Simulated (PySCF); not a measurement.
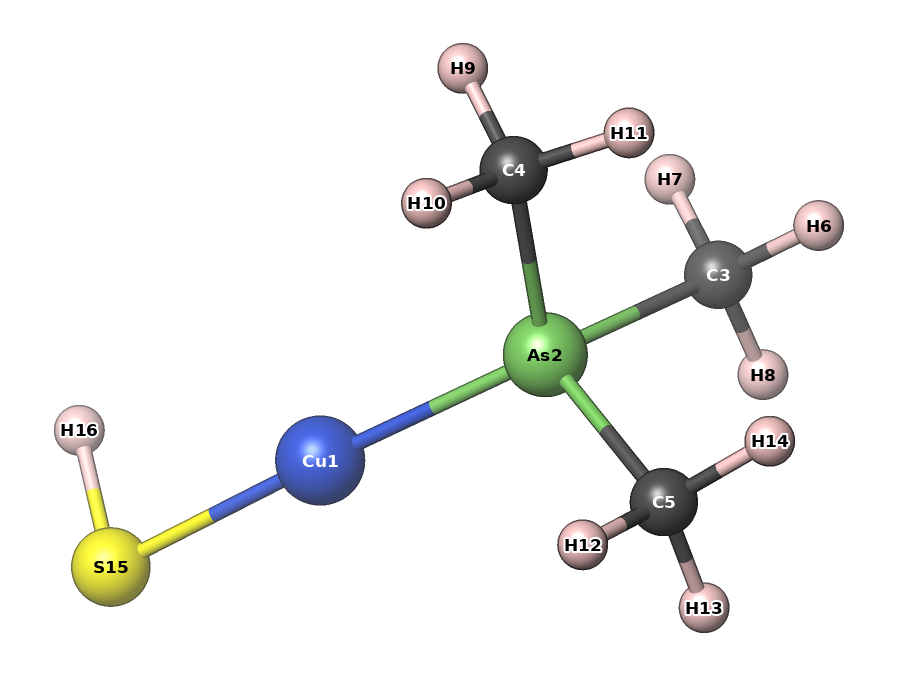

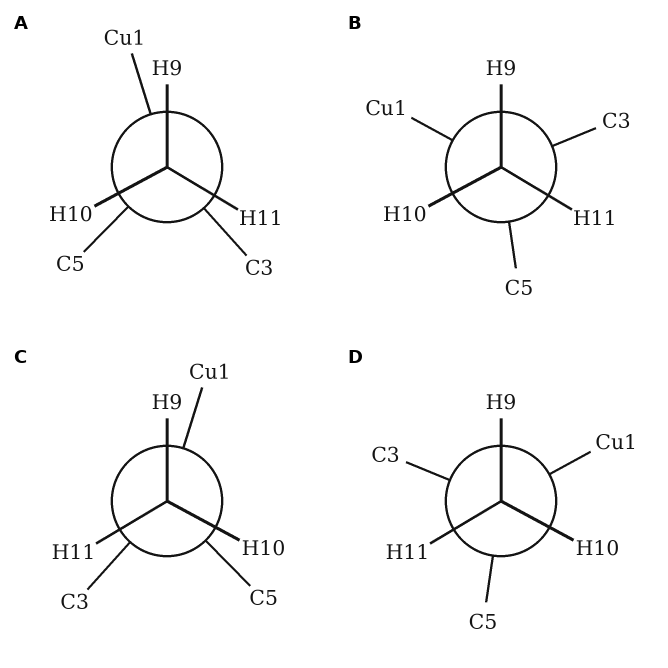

Atoms fade into the background with distance from the viewer. Bonds that would overlap in a projection are set slightly apart. The species is neutral and a spin singlet. The computed structure is the end point of a PBE0-D3(BJ)/def2-SVP optimisation. No frequency run is at hand to confirm it as a minimum.

Q: Which Newman projection shows the view along C4–As2, with C4 in front?

A: B. The torsion angle H9–C4–As2–Cu1 is −61°, synclinal (gauche).

The PBE0-D3(BJ)/def2-SVP geometry optimisation behind this (16 atoms in its input) took 4.2 min on one thread of AMD EPYC, with a peak memory of 0.77 GiB. The host was shared, so the time is rough.
